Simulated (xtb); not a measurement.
**One shape, several levels: doublet C3H5FSi+**

Wanted: a comparison of 3 runs (GFN2-xTB, GFN0-xTB, GFN1-xTB) of doublet C3H5FSi+. 

The results are computed with xtb 6.7.1.

14 further runs of the same task are left out: 14 set aside as unsound or not needed.

### Step 1. The molecule

C3H5FSi+ has 10 atoms, charge +1, and is taken as a doublet. SMILES of the parent species: `C#C[SiH2]CF`. The shape is that of a GFN2-xTB optimisation. This is one conformer, not always the lowest. That shape belongs to the parent species and isn't relaxed for this state.

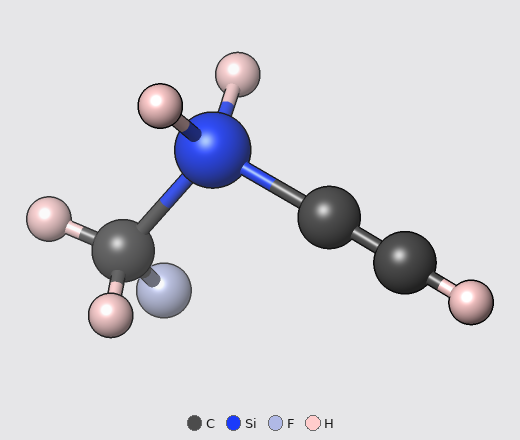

The structure, seen from a chosen angle (carbon dark grey, silicon blue, fluorine light blue, hydrogen pink).

### Step 2. Energy and gradient at GFN2-xTB (run 1)

Input file coord:

```
$coord
     -4.129297246704      1.697956717499      2.067889503655  c
     -2.423309193175      0.340585339441      1.424418860959  c
      0.196285852565     -1.703644793134      0.355079538817  si
      2.496914025729      0.406612370236     -1.497456775676  c
      1.387644790574      1.266078708977     -3.699082197171  f
     -5.616587295829      2.889296758247      2.637339574050  h
      1.584384177409     -2.696072262004      2.539905295065  h
     -0.763921785880     -3.684399025183     -1.319142218556  h
      3.062849205532      2.088411929369     -0.438359769129  h
      4.205037469779     -0.604844640709     -2.070591812014  h
$end
```

Started as:

```
xtb coord --chrg 1 --uhf 1 --gfn 2 --grad > run.log
```

Output:

```text
* xtb version 6.7.1
[...]
          :  # basis functions                  31          :
[...]
          :  # electrons                        27          :
[...]
          :  Hamiltonian                  GFN2-xTB          :
[...]
          :  net charge                          1          :
          :  unpaired electrons                  1          :
[...]
   *** convergence criteria satisfied after 20 iterations ***
[...]
         ::                     SUMMARY                     ::
         :::::::::::::::::::::::::::::::::::::::::::::::::::::
         :: total energy             -14.823526834330 Eh    ::
         :: gradient norm              0.075674017552 Eh/a0 ::
         :: HOMO-LUMO gap              5.165801757728 eV    ::
         ::.................................................::
         :: SCC energy               -15.041229972399 Eh    ::
         :: -> isotropic ES            0.121901824014 Eh    ::
         :: -> anisotropic ES         -0.015554139812 Eh    ::
         :: -> anisotropic XC          0.008247359678 Eh    ::
         :: -> dispersion             -0.004333064395 Eh    ::
         :: repulsion energy           0.217703138068 Eh    ::
         :: add. restraining           0.000000000000 Eh    ::
         :: total charge               1.000000000000 e     ::
         :::::::::::::::::::::::::::::::::::::::::::::::::::::
[...]
        14        1.1258           -0.6299399             -17.1415 (HOMO)
        15                         -0.4401002             -11.9757 (LUMO)
[...]
          | TOTAL ENERGY              -14.823526834330 Eh   |
          | GRADIENT NORM               0.075674017552 Eh/α |
          | HOMO-LUMO GAP               5.165801757728 eV   |
           -------------------------------------------------
[...]
```

Standard error:

```text
normal termination of xtb
```

Wall time 0.033 s (1 thread of Intel Xeon 6975P-C (Granite Rapids), shared host).

### Step 3. Energy and forces at GFN0-xTB (run 2)

Input file input.xyz:

```xyz
10
start
C     -2.18513     0.89852     1.09428
C     -1.28236     0.18023     0.75377
Si     0.10387    -0.90153     0.18790
C      1.32131     0.21517    -0.79242
F      0.73431     0.66998    -1.95747
H     -2.97217     1.52895     1.39562
H      0.83842    -1.42670     1.34406
H     -0.40425    -1.94970    -0.69806
H      1.62079     1.10514    -0.23197
H      2.22521    -0.32007    -1.09571
```

Started as:

```
xtb --grad --chrg 1 --uhf 1 --gfn 0 -- input.xyz > run.log 2> xtb.err
```

Output:

```text
* xtb version 6.7.1
[...]
          :  # basis functions                  36          :
[...]
          :  # electrons                        27          :
[...]
 Zeroth order Hamiltonian       ...        0 min,  0.000 sec ( 11.494%)
[...]
         ::                     SUMMARY                     ::
         :::::::::::::::::::::::::::::::::::::::::::::::::::::
         :: total energy             -12.981238951747 Eh    ::
         :: gradient norm              0.093122279102 Eh/a0 ::
         :: HOMO-LUMO gap              4.172955427205 eV    ::
         ::.................................................::
         :: H0 energy                -14.504428823818 Eh    ::
         :: repulsion energy           0.227337966522 Eh    ::
         :: electrostat energy         1.310712205286 Eh    ::
         :: -> Gsolv                   0.000000000000 Eh    ::
         ::    -> Gsasa                0.000000000000 Eh    ::
         ::    -> Gshift               0.000000000000 Eh    ::
         :: dispersion energy         -0.001977808727 Eh    ::
         :: short-range corr.         -0.012882491010 Eh    ::
         :: add. restraining           0.000000000000 Eh    ::
         :: total charge               1.000000000000 e     ::
         :::::::::::::::::::::::::::::::::::::::::::::::::::::
[...]
        14        1.0000           -0.4145641             -11.2809 (HOMO)
        15                         -0.2612108              -7.1079 (LUMO)
[...]
          | TOTAL ENERGY              -12.981238951747 Eh   |
          | GRADIENT NORM               0.093122279102 Eh/α |
          | HOMO-LUMO GAP               4.172955427205 eV   |
           -------------------------------------------------
[...]
```

Standard error:

```text
normal termination of xtb
```

Wall time 0.03 s (1 thread of Intel Xeon 6975P-C (Granite Rapids), shared host).

### Step 4. Energy and gradient at GFN1-xTB (run 3)

Input file detailed.inp:

```
$chrg 1
$spin 1
$end
```

Input file coord:

```
$coord angs
    -2.1851300     0.8985200     1.0942800  C
    -1.2823600     0.1802300     0.7537700  C
     0.1038700    -0.9015300     0.1879000  Si
     1.3213100     0.2151700    -0.7924200  C
     0.7343100     0.6699800    -1.9574700  F
    -2.9721700     1.5289500     1.3956200  H
     0.8384200    -1.4267000     1.3440600  H
    -0.4042500    -1.9497000    -0.6980600  H
     1.6207900     1.1051400    -0.2319700  H
     2.2252100    -0.3200700    -1.0957100  H
$end
```

Started as:

```
xtb coord --grad --input detailed.inp --gfn 1 --json > run.log 2> xtb.err
```

Output:

```text
* xtb version 6.7.1
[...]
          :  # basis functions                  36          :
[...]
          :  # electrons                        27          :
[...]
          :  Hamiltonian                  GFN1-xTB          :
[...]
          :  net charge                          1          :
          :  unpaired electrons                  1          :
[...]
   *** convergence criteria satisfied after 18 iterations ***
[...]
         ::                     SUMMARY                     ::
         :::::::::::::::::::::::::::::::::::::::::::::::::::::
         :: total energy             -15.410415167852 Eh    ::
         :: gradient norm              0.088915921879 Eh/a0 ::
         :: HOMO-LUMO gap              5.390843525336 eV    ::
         ::.................................................::
         :: SCC energy               -15.618032506571 Eh    ::
         :: -> electrostatic           0.115937441601 Eh    ::
         :: repulsion energy           0.210686485423 Eh    ::
         :: dispersion energy         -0.003069146704 Eh    ::
         :: halogen bond corr.         0.000000000000 Eh    ::
         :: add. restraining           0.000000000000 Eh    ::
         :: total charge               1.000000000000 e     ::
         :::::::::::::::::::::::::::::::::::::::::::::::::::::
[...]
        14        1.0658           -0.6562922             -17.8586 (HOMO)
        15                         -0.4581823             -12.4678 (LUMO)
[...]
          | TOTAL ENERGY              -15.410415167852 Eh   |
          | GRADIENT NORM               0.088915921879 Eh/α |
          | HOMO-LUMO GAP               5.390843525336 eV   |
           -------------------------------------------------
[...]
```

Standard error:

```text
normal termination of xtb
```

It took 0.025 s on 1 thread of Intel Xeon 6975P-C (Granite Rapids), shared host.

### Step 5. The series

| run | level | energy (Eh) | HOMO energy (eV) | LUMO energy (eV) | dispersion energy (kJ/mol) | wall time |
| --- | --- | --- | --- | --- | --- | --- |
| 1 | GFN2-xTB | -14.823527 | -17.14 | -11.98 | -11.38 | 0.033 s |
| 2 | GFN0-xTB | -12.981239 | -11.28 | -7.11 | -5.19 | 0.03 s |
| 3 | GFN1-xTB | -15.410415 | -17.86 | -12.47 | -8.06 | 0.025 s |

### Step 6. Outcome

| quantity | value |
| --- | --- |
| run 3: total energy | -15.41042 Eh |
| run 3: HOMO energy (partly filled) | -17.86 eV |
| run 3: LUMO energy | -12.47 eV |
| run 3: dispersion energy | -8.06 kJ/mol |
| run 3: largest force on an atom | 2.648 eV/Å |

In words: Force-field and semi-empirical energies have zeros of their own, so their totals don't compare. All runs together took 0.088 s, the longest 0.033 s.
